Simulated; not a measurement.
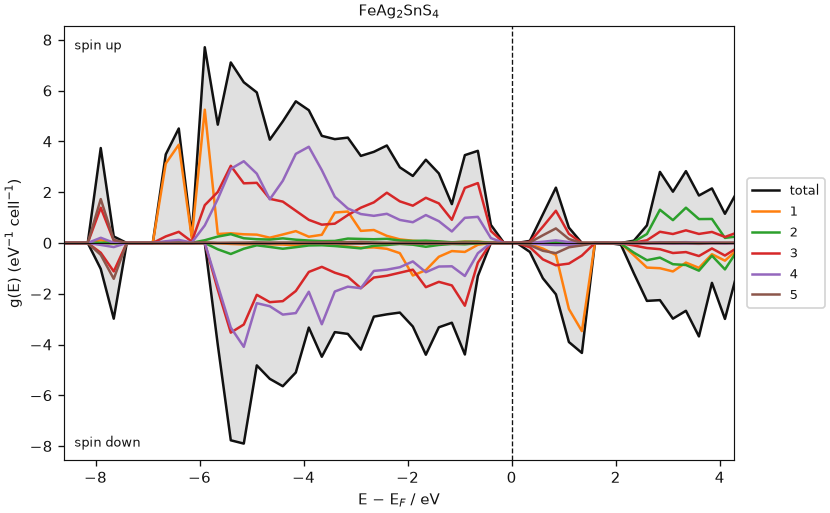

Density of states. Energies are counted from the Fermi level. The partial curves are projected on Löwdin-orthogonalised atomic shells. Spin-down states are drawn negative.

System: FeAg2SnS4, space group P1 (No. 1), 8 atoms in the cell, a distorted cell.

DFT with r2SCAN, PAW plane waves, U = 3.53 eV, J = 0.98 eV on Fe d, spin-polarised, 4×4×3 k mesh.

### The numbered curves are projections. Which is which? The candidates: Ag 4d, Fe 3d, S 3p, Sn 5p, Sn 5s.

1 is Fe 3d; 2 is Sn 5p; 3 is S 3p; 4 is Ag 4d; 5 is Sn 5s.

### Is there a gap at the Fermi level, and how wide?

There is a gap; over the k points computed it is 0.50 eV.

Gaps of Fe, Co and Ni magnets come out somewhat low on these PAW datasets.

Timing: the run behind this (8 atoms in its input) took 1.9 min of wall time on one thread (processor not recorded). The program was a development build.
